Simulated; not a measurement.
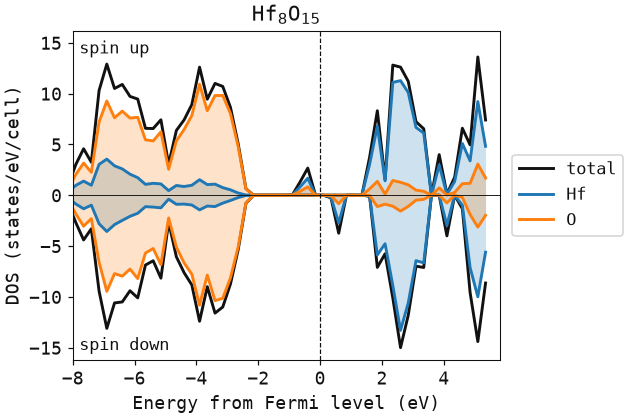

Density of states. Energies are counted from the Fermi level. The partial curves are projected on Löwdin-orthogonalised atomic shells. Spin-down states are drawn negative.

System: Hf8O15 (defect cell), 23 atoms in the cell, cell charge +1 e.

DFT with PBE, PAW plane waves, spin-polarised, 3×3×3 k mesh, 420 eV cutoff, Fermi-Dirac smearing of 0.1 eV.

### Is the cell magnetic? Give the net moment.

The two spin channels differ: the cell has a net moment of 1.0 μB, with spin up in the majority.

The atoms aren't at rest in this cell (largest force 1.4 eV/Å), so the relaxed material can differ. The cell carries a charge of +1 e on a uniform background. Spin-orbit coupling is left out, which matters for Hf.

Cost: the run behind this (23 atoms in its input) took 64 s of wall time on 4 threads (processor not recorded). The program was a development build.
